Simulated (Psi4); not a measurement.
**Single-point calculation of CH2FNOSn**

- system: CH2FNOSn, SMILES O=C=[N][SnH2][F]
- method: MP2/def2-TZVP, RHF, core potentials def2 (Psi4 1.11)

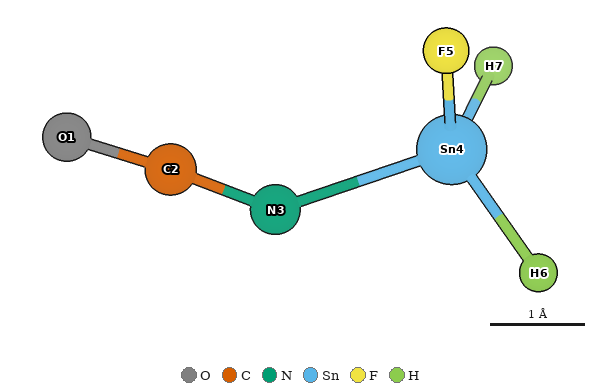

Fig. 1: The input geometry (ball-and-stick view, seen at a tilt; atoms are numbered from 1 in the order of the input). Sticks mark near contacts.

The input (job.py):
```python
import psi4
from rdkit import Chem

psi4.set_memory('1600 MB')
psi4.set_num_threads(1)
psi4.set_output_file('run.log', False)

rd = Chem.SDMolSupplier('ch2fnosn.sdf', removeHs=False, sanitize=False)[0]
xyz = rd.GetConformer().GetPositions()
atoms = '\n'.join(f'{a.GetSymbol()} {x:.4f} {y:.4f} {z:.4f}' for a, (x, y, z) in zip(rd.GetAtoms(), xyz))
mol = psi4.geometry('0 1\n' + atoms + '\nsymmetry c1')

psi4.set_options(dict(basis='def2-TZVP', reference='rhf', num_frozen_docc=8))

e_tot = psi4.energy("mp2", molecule=mol)
print(f'total energy {e_tot:.8f} hartree = {e_tot * 27.211386:.5f} eV')
```

File ch2fnosn.sdf:
```

     RDKit          3D

  7  6  0  0  0  0  0  0  0  0999 V2000
   -0.3769   -2.7976   -1.1624 O   0  0  0  0  0  0  0  0  0  0  0  0
   -0.2767   -1.8351   -0.5146 C   0  0  0  0  0  0  0  0  0  0  0  0
   -0.1761   -0.8865    0.2186 N   0  0  0  0  0  0  0  0  0  0  0  0
    0.0022    1.1033    0.0877 Sn  0  0  0  0  0  4  0  0  0  0  0  0
   -0.8771    1.5100   -1.2201 F   0  0  0  0  0  0  0  0  0  0  0  0
   -0.7738    1.7678    1.4344 H   0  0  0  0  0  0  0  0  0  0  0  0
    1.6086    1.5002   -0.2740 H   0  0  0  0  0  0  0  0  0  0  0  0
  2  1  2  0
  3  2  2  0
  4  3  1  0
  5  4  1  0
  6  4  1  0
  7  4  1  0
M  END
$$$$
```

Launch command:
```bash
python job.py
```

The program's output:
```
h
    h
    h

    -----------------------------------------------------------------------

    Memory:     1.5 GiB
    Threads:    1
                ecpint, einsums, f̶o̶r̶t̶e̶, gauxc, gcp, g̶d̶m̶a̶, geometric, g̶p̶u̶_̶d̶f̶c̶c̶,
                i̶n̶t̶e̶g̶r̶a̶t̶o̶r̶x̶x̶, i̶p̶i̶, libefp, m̶d̶i̶, m̶p̶2̶d̶, m̶r̶c̶c̶, ooo,
                o̶p̶e̶n̶f̶e̶r̶m̶i̶o̶n̶p̶s̶i̶4̶, pcmsolver, p̶s̶i̶4̶f̶o̶c̶k̶c̶i̶, p̶s̶i̶x̶a̶s̶,
                p̶y̶e̶i̶n̶s̶u̶m̶s̶, r̶e̶s̶p̶, s̶i̶m̶i̶n̶t̶, s̶n̶s̶m̶p̶2̶,
                v̶2̶r̶d̶m̶_̶c̶a̶s̶s̶c̶f̶

    SCF Algorithm Type (re)set to DF.

   => Loading Basis Set <=

    Name: DEF2-TZVP
    Role: ORBITAL
    Keyword: BASIS

    !!!  WARNING: ECP capability is in beta. Please check occupations closely.  !!!

         ---------------------------------------------------------
                                   SCF
                              RHF Reference
                        1 Threads,   1525 MiB Core
         ---------------------------------------------------------

  ==> Geometry <==

    Molecular point group: c1
    Full point group: C1

    Geometry (in Angstrom), charge = 0, multiplicity = 1:

       Center              X                  Y                   Z               Mass
    ------------   -----------------  -----------------  -----------------  -----------------
         O           -0.227249506059    -3.262774062858    -0.980885074792    15.994914619570
         C           -0.127049506059    -2.300274062858    -0.333085074792    12.000000000000
         N           -0.026449506059    -1.351674062858     0.400114925208    14.003074004430
         SN           0.151850493941     0.638125937142     0.269214925208   119.902201630000
         F           -0.727449506059     1.044825937142    -1.038585074792    18.998403162730
         H           -0.624149506059     1.302625937142     1.615914925208     1.007825032230
         H            1.758250493941     1.035025937142    -0.092485074792     1.007825032230

  Running in c1 symmetry.

  Rotational constants: A =      0.29659  B =      0.04831  C =      0.04279 [cm^-1]
  Rotational constants: A =   8891.65180  B =   1448.30610  C =   1282.94246 [MHz]
  Nuclear repulsion =  255.567641573026918

  Charge       = 0
  Multiplicity = 1
  Electrons    = 54
  Nalpha       = 27
  Nbeta        = 27

  ==> Algorithm <==

  SCF Algorithm Type is DF.
  DIIS enabled.
  MOM disabled.
  Fractional occupation disabled.
  Guess Type is SAD.
  Energy threshold   = 1.00e-08
  Density threshold  = 1.00e-08
  Integral threshold = 1.00e-12

  ==> Primary Basis <==

  Basis Set: DEF2-TZVP
    Blend: DEF2-TZVP
    Number of shells: 68
    Number of basis functions: 186
    Number of Cartesian functions: 215
    Spherical Harmonics?: true
    Max angular momentum: 3

  Core potential: DEF2-TZVP
    Number of shells: 4
    Number of ECP primitives: 18
    Number of ECP core electrons: 28
    Max angular momentum: 3

   => Loading Basis Set <=

    Name: (DEF2-TZVP AUX)
    Role: JKFIT
    Keyword: DF_BASIS_SCF

  ==> Integral Setup <==

  DFHelper Memory: AOs need 0.145 GiB; user supplied 1.118 GiB.
  SCF_SUBTYPE=INCORE selected. In-core MEM_DF algorithm will be used.
  Using in-core AOs.

  ==> MemDFJK: Density-Fitted J/K Matrices <==

    J tasked:                   Yes
    K tasked:                   Yes
    wK tasked:                   No
    Memory [MiB]:              1144
    Algorithm:                 Core
    Schwarz Cutoff:           1E-12
    Mask sparsity (%):       7.4922
    Fitting Condition:        1E-10

   => Auxiliary Basis Set <=

  Basis Set: (DEF2-TZVP AUX)
    Blend: DEF2-UNIVERSAL-JKFIT
    Number of shells: 158
    Number of basis functions: 560
    Number of Cartesian functions: 717
    Spherical Harmonics?: true
    Max angular momentum: 5

  Minimum eigenvalue in the overlap matrix is 1.8807453845E-04.
  Reciprocal condition number of the overlap matrix is 3.0686930242E-05.
    Using symmetric orthogonalization.

  ==> Pre-Iterations <==

  SCF Guess: Superposition of Atomic Densities via on-the-fly atomic UHF (no occupation information).

 WARNING: Atomic UHF is not converging! Try casting from a smaller basis or call Rob at CCMST.
   -------------------------
    Irrep   Nso     Nmo
   -------------------------
     A        186     186
   -------------------------
    Total     186     186
   -------------------------

  ==> Iterations <==

                           Total Energy        Delta E     RMS |[F,P]|

   @DF-RHF iter SAD:  -478.94645494448412   -4.78946e+02   0.00000e+00
   @DF-RHF iter   1:  -481.05372608854776   -2.10727e+00   4.03710e-03 ADIIS/DIIS
   @DF-RHF iter   2:  -481.16262860956908   -1.08903e-01   2.64061e-03 ADIIS/DIIS
   @DF-RHF iter   3:  -481.24343343628539   -8.08048e-02   2.84952e-04 ADIIS/DIIS
   @DF-RHF iter   4:  -481.24444770718469   -1.01427e-03   1.04854e-04 ADIIS/DIIS
   @DF-RHF iter   5:  -481.24461077478099   -1.63068e-04   3.16274e-05 DIIS
   @DF-RHF iter   6:  -481.24462981951001   -1.90447e-05   9.25125e-06 DIIS
   @DF-RHF iter   7:  -481.24463220417272   -2.38466e-06   2.65034e-06 DIIS
   @DF-RHF iter   8:  -481.24463250932894   -3.05156e-07   1.24709e-06 DIIS
   @DF-RHF iter   9:  -481.24463258636047   -7.70315e-08   5.23161e-07 DIIS
   @DF-RHF iter  10:  -481.24463260757256   -2.12121e-08   2.11281e-07 DIIS
   @DF-RHF iter  11:  -481.24463261136947   -3.79691e-09   7.20281e-08 DIIS
   @DF-RHF iter  12:  -481.24463261171195   -3.42482e-10   1.88148e-08 DIIS
   @DF-RHF iter  13:  -481.24463261173230   -2.03499e-11   6.00057e-09 DIIS
  Energy and wave function converged.

  ==> Post-Iterations <==

    Orbital Energies [Eh]
    ---------------------

    Doubly Occupied:

       1A    -26.286912     2A    -20.596903     3A    -15.569943
       4A    -11.388621     5A     -5.899867     6A     -4.095348
       7A     -4.091460     8A     -4.088821     9A     -1.662388
      10A     -1.455858    11A     -1.373601    12A     -1.364680
      13A     -1.361001    14A     -1.358391    15A     -1.335388
      16A     -1.226354    17A     -0.789730    18A     -0.727298
      19A     -0.696387    20A     -0.693188    21A     -0.664571
      22A     -0.639414    23A     -0.636126    24A     -0.550697
      25A     -0.489092    26A     -0.447570    27A     -0.431754

    Virtual:

      28A      0.074144    29A      0.082019    30A      0.123396
      31A      0.125933    32A      0.162763    33A      0.197367
      34A      0.200647    35A      0.232097    36A      0.239165
      37A      0.260173    38A      0.299541    39A      0.311455
      40A      0.321329    41A      0.337643    42A      0.385873
      43A      0.393258    44A      0.408992    45A      0.456304
      46A      0.476530    47A      0.520796    48A      0.528840
      49A      0.568766    50A      0.594812    51A      0.611861
      52A      0.644143    53A      0.708233    54A      0.715189
      55A      0.735740    56A      0.759968    57A      0.787419
      58A      0.806050    59A      0.816266    60A      0.850174
      61A      0.856350    62A      0.885760    63A      0.916884
      64A      0.945195    65A      0.971033    66A      1.015025
      67A      1.020118    68A      1.043228    69A      1.111322
      70A      1.125264    71A      1.145496    72A      1.169404
      73A      1.237885    74A      1.252553    75A      1.260162
      76A      1.293362    77A      1.326402    78A      1.356752
      79A      1.367901    80A      1.481314    81A      1.526169
      82A      1.561935    83A      1.592351    84A      1.666869
      85A      1.687159    86A      1.703033    87A      1.792871
      88A      1.849932    89A      1.873823    90A      1.898558
      91A      1.963114    92A      1.970444    93A      1.987039
      94A      2.007492    95A      2.045867    96A      2.143934
      97A      2.286196    98A      2.291975    99A      2.305497
     100A      2.310545   101A      2.350250   102A      2.409766
     103A      2.465041   104A      2.504855   105A      2.628118
     106A      2.633790   107A      2.642107   108A      2.665087
     109A      2.682107   110A      2.693751   111A      2.736354
     112A      2.776415   113A      2.803104   114A      2.819190
     115A      2.876707   116A      2.892740   117A      2.903730
     118A      3.001750   119A      3.101255   120A      3.105657
     121A      3.123633   122A      3.185295   123A      3.226991
     124A      3.235782   125A      3.258612   126A      3.264780
     127A      3.317606   128A      3.416306   129A      3.519669
     130A      3.597377   131A      3.678242   132A      3.772298
     133A      3.802693   134A      3.927162   135A      3.995040
     136A      4.062264   137A      4.093597   138A      4.335613
     139A      4.346432   140A      4.367708   141A      4.722410
     142A      4.781960   143A      4.833831   144A      4.927562
     145A      5.084135   146A      5.111459   147A      5.126012
     148A      5.446953   149A      5.519558   150A      5.586504
     151A      5.586538   152A      5.808526   153A      5.928244
     154A      5.965239   155A      6.103870   156A      6.109092
     157A      6.252769   158A      6.822982   159A      6.825483
     160A      7.033175   161A      7.063536   162A      7.358598
     163A      7.361208   164A      7.364946   165A      7.371022
     166A      7.372584   167A      7.377490   168A      7.404376
     169A      7.413847   170A      7.460184   171A      7.633352
     172A      7.783514   173A      8.910776   174A      8.929334
     175A      9.166357   176A      9.178217   177A      9.562885
     178A     24.903680   179A     33.680670   180A     37.217020
     181A     37.544806   182A     37.733092   183A     37.808450
     184A     45.731733   185A     58.870683   186A    114.163318

    Final Occupation by Irrep:
              A
    DOCC [    27 ]
    NA   [    27 ]
    NB   [    27 ]

  @DF-RHF Final Energy:  -481.24463261173230

   => Energetics <=

    Nuclear Repulsion Energy =            255.5676415730269184
    One-Electron Energy =               -1253.7818222132743813
    Two-Electron Energy =                 516.9695480285151916
    Total Energy =                       -481.2446326117322997

Computation Completed

Properties will be evaluated at   0.000000,   0.000000,   0.000000 [a0]

Properties computed using the SCF density matrix

 Multipole Moments:

 ------------------------------------------------------------------------------------
     Multipole            Electronic (a.u.)      Nuclear  (a.u.)        Total (a.u.)
 ------------------------------------------------------------------------------------

 L = 1.  Multiply by 2.5417464519 to convert [e a0] to [Debye]
 Dipole X            :          9.5666977           -9.1418777            0.4248200
 Dipole Y            :         45.8195785          -44.5705123            1.2490662
 Dipole Z            :         17.5154843          -16.9052897            0.6101946
 Magnitude           :                                                    1.4536079

 ------------------------------------------------------------------------------------

	total time  =          5 seconds =       0.08 minutes

  //>>>>>>>>>>>>>>>>>>>>>>>>>>>>>>>>>>>//
  //               DFMP2               //
  //<<<<<<<<<<<<<<<<<<<<<<<<<<<<<<<<<<<//

   => Loading Basis Set <=

    Name: (DEF2-TZVP AUX)
    Role: RIFIT
    Keyword: DF_BASIS_MP2

	 --------------------------------------------------------
	                          DF-MP2
	      2nd-Order Density-Fitted Moller-Plesset Theory
	              RMP2 Wavefunction,   1 Threads

	 --------------------------------------------------------

   => Auxiliary Basis Set <=

  Basis Set: (DEF2-TZVP AUX)
    Blend: DEF2-TZVP-RI
    Number of shells: 140
    Number of basis functions: 518
    Number of Cartesian functions: 676
    Spherical Harmonics?: true
    Max angular momentum: 5

	 --------------------------------------------------------
	                 NBF =   186, NAUX =   518
	 --------------------------------------------------------
	   CLASS    FOCC     OCC    AOCC    AVIR     VIR    FVIR
	   PAIRS       8      27      19     159     159       0
	 --------------------------------------------------------

	-----------------------------------------------------------
	 ==================> DF-MP2 Energies <====================
	-----------------------------------------------------------
	 Reference Energy          =    -481.2446326117322997 [Eh]
	 Singles Energy            =      -0.0000000000000000 [Eh]
	 Same-Spin Energy          =      -0.3201605869481494 [Eh]
	 Opposite-Spin Energy      =      -0.8056890140062376 [Eh]
	 Correlation Energy        =      -1.1258496009543870 [Eh]
	 Total Energy              =    -482.3704822126866816 [Eh]
	-----------------------------------------------------------
	 ================> DF-SCS-MP2 Energies <==================
	-----------------------------------------------------------
	 SCS Same-Spin Scale       =       0.3333333333333333 [-]
	 SCS Opposite-Spin Scale   =       1.2000000000000000 [-]
	 SCS Same-Spin Energy      =      -0.1067201956493831 [Eh]
	 SCS Opposite-Spin Energy  =      -0.9668268168074851 [Eh]
	 SCS Correlation Energy    =      -1.0735470124568682 [Eh]
	 SCS Total Energy          =    -482.3181796241891561 [Eh]
	-----------------------------------------------------------

	total time  =          0 seconds =       0.00 minutes
```

Standard output:
```
total energy -482.37048221 hartree = -13125.96939 eV
```

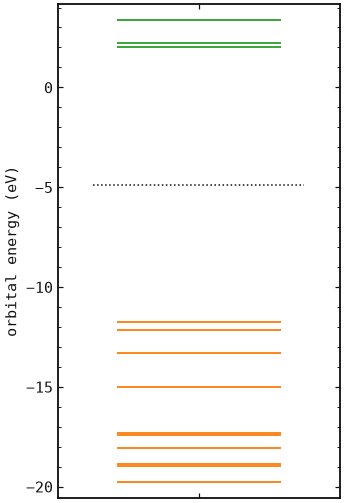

Fig. 2: Orbital energies near the frontier (SCF reference); the dotted line parts filled from empty levels, and levels within 0.02 eV of each other stand side by side. Highest filled −11.75 eV, lowest empty 2.02 eV, 13.77 eV apart.

Results in brief:

- outcome: converged
- total energy: −482.370482 hartree
- SCF energy: −481.244633 hartree
- MP2 energy: −482.370482 hartree
- correlation energy: −1.125850 hartree
- basis functions: 186
- HOMO of the SCF reference: −11.75 eV
- LUMO of the SCF reference: 2.02 eV
- hardware: 1 thread of AMD EPYC (Zen 3), 128 GiB of memory available, shared host
- wall time: 7.2 s
- peak memory: 0.39 GiB
